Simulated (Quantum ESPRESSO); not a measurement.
# PbF₂: zone-centre modes as displacements

PbF₂, trigonal, space group P3̄m1 (No. 164). The arrows show how the atoms move in two of the vibrations at the zone centre; half a period later all arrows turn round. Modes computed with PBE in Quantum ESPRESSO, at the computed lattice constants.

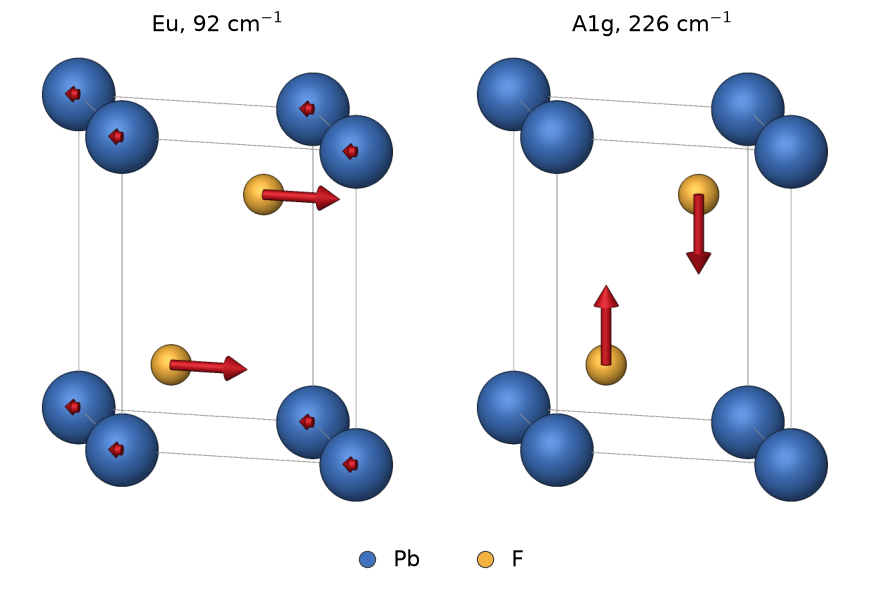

The Eu mode at 92 cm⁻¹ is twofold, so the motion can also point elsewhere; in it F has 85 % of the kinetic energy. It absorbs infrared light. The A1g mode at 226 cm⁻¹: the Pb atom stays at rest and the F atoms move. It absorbs no infrared light. For polar vibrations these are the transverse frequencies; the longitudinal partner, which the crystal's own electric field lifts, lies higher.

The structure was drawn up for calculations; no measured crystal of this kind stands behind it.

Measured cost of this study's runs, whether or not they are used above (PBE, PbF2, 3 atoms, k-mesh 6×6×4, cutoff 60 Ry), on shared hosts:

| program | run | hardware | wall time |
| --- | --- | --- | --- |
| Quantum ESPRESSO's pw.x | SCF | 4 MPI ranks of Arm Neoverse V1 | 18 s |
| Quantum ESPRESSO's ph.x | phonons by linear response | 4 MPI ranks of Arm Neoverse V1 | 5.4 min |
| Quantum ESPRESSO's dynmat.x | zone-centre modes, IR and Raman | 1 thread of Arm Neoverse V1 | 0.45 s |

Each time is that of one step. Some steps read the files of earlier runs, which need not all be listed here.

[This study's Quantum ESPRESSO runs used version 7.5.]
